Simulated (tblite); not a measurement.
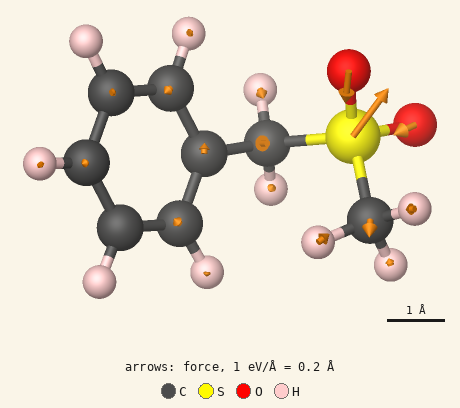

Starting geometry of C8H10O2S with the computed forces as orange arrows. A ball-and-stick model, seen at a tilt.

All numbers below come from tblite, GFN2-xTB geometry optimisation, gas phase. 

Is this structure relaxed? If not, where do the atoms go?

It isn't relaxed: the largest force vector, on the S atom, is 5.44 eV/Å. The final displacements have little in common with the starting forces (cosine between the two patterns 0.12). The largest move after the best rigid fit is that of an H atom, 0.86 Å. By element the largest moves are H 0.86 Å, O 0.38 Å, C 0.38 Å, S 0.14 Å. Among the contacts that change: O–S 1.517 → 1.436 Å, C–S 1.764 → 1.835 Å, O–S 1.493 → 1.438 Å, C–H 1.132 → 1.082 Å. Among the angles between lasting bonds that change: O–S–O 110.5° → 117.7°, C–S–C 110.1° → 104.5°, H–C–H 107.5° → 111.9°. Among other motions, torsion angles change about C–S by about 20°. After 103 geometry steps the energy has fallen by 0.571 eV. The run took 0.71 s on 2 threads of Intel(R) Xeon(R) 6975P-C, on a shared host.
